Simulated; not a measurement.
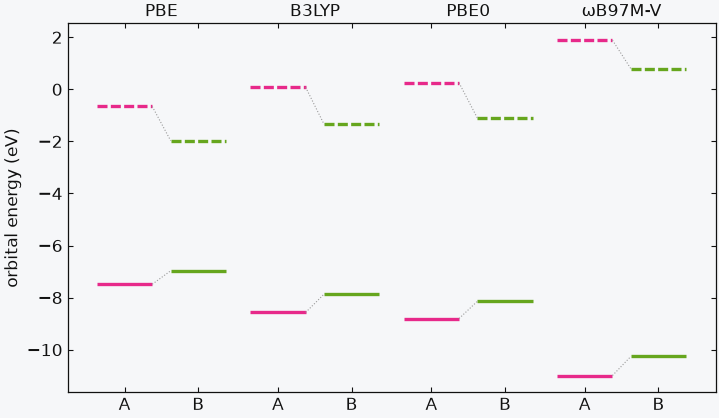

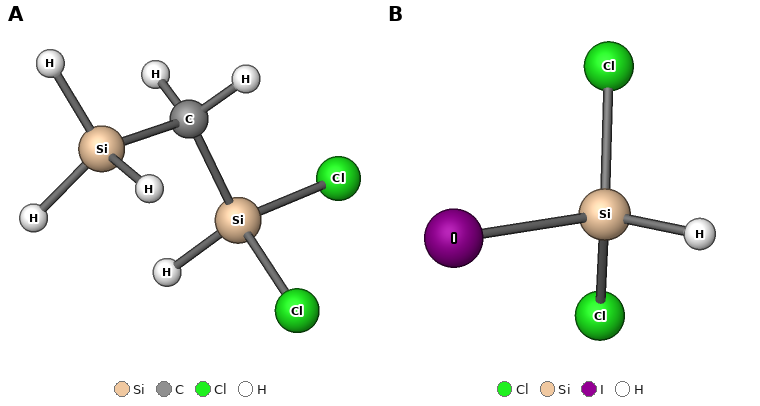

One change: A, CH₆Cl₂Si₂ (SMILES [SiH3]C[SiH](Cl)Cl), becomes B, SiHICl₂ (SMILES Cl[SiH](Cl)I). CH₅Si (bound through C) on Si is replaced by I. HOMO (solid) and LUMO (dashed) computed in def2-TZVPP at PBE0-D4/def2-TZVP geometries, both minima by their frequencies, gas phase. Empty levels above zero depend strongly on the basis.

What does the change do to HOMO and LUMO?

Answer. PBE: the HOMO rises by 0.52 eV, the LUMO falls by 1.31 eV, and the separation goes from 6.83 to 5.00 eV. B3LYP: the HOMO rises by 0.70 eV, the LUMO falls by 1.42 eV, and the separation goes from 8.64 to 6.52 eV. PBE0: the HOMO rises by 0.67 eV, the LUMO falls by 1.36 eV, and the separation goes from 9.05 to 7.02 eV. ωB97M-V: the HOMO rises by 0.74 eV, the LUMO falls by 1.10 eV, and the separation goes from 12.88 to 11.05 eV.

Do the functionals agree on the effect?

Answer. They agree on the direction for both levels; the HOMO shift lies between 0.52 and 0.74 eV and the LUMO shift between −1.42 and −1.10 eV, while the separations themselves differ by up to 6.1 eV between functionals.

Known limits of this run: core potentials past krypton; spin-orbit coupling is left out, and with I it can shift these values; one conformer of each flexible molecule.
